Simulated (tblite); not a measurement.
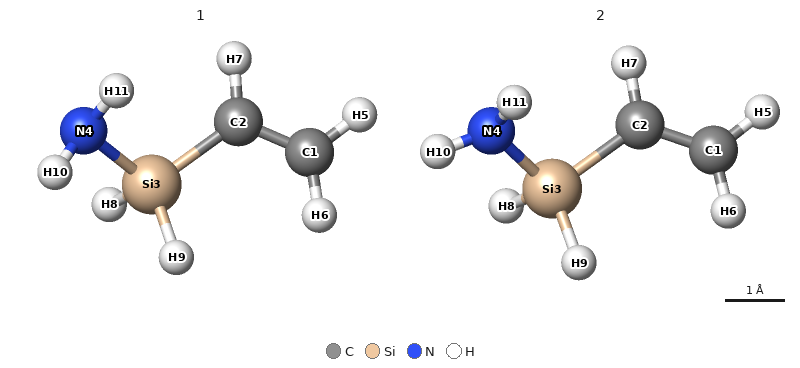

Two geometries of C$_{2}$H$_{7}$NSi, drawn at one scale. One is the start of a relaxation, the other its converged end. The picture is a ball-and-stick view, seen at a tilt.

The calculation used GFN2-xTB geometry optimisation, gas phase (tblite). 

Which of the two is the end point?

Answer. Structure 2 is the relaxed one. H10 moves most after the best rigid fit: 0.55 Å. Largest moves by element: H 0.55 Å, N 0.13 Å, Si 0.10 Å, C 0.09 Å. Among the contacts that change: Si3–N4 1.792 → 1.726 Å, C2–Si3 1.845 → 1.882 Å, N4–H10 1.024 → 1.007 Å, C1–H6 1.090 → 1.079 Å. Among the angles between lasting bonds that change: Si3–N4–H10 105.2° → 118.5°, Si3–N4–H11 106.0° → 118.9°, H10–N4–H11 116.4° → 109.6°. Groups turn about Si3–N4 by about 30°. Over 66 geometry steps the energy falls by 6.34 kcal/mol.

Time and hardware: the GFN2-xTB geometry optimisation behind this (11 atoms in its input) needed 0.4 s on one thread of Intel Xeon Platinum 8259CL, with a peak memory of 0.18 GiB. The host was shared with other jobs, which can slow a run.
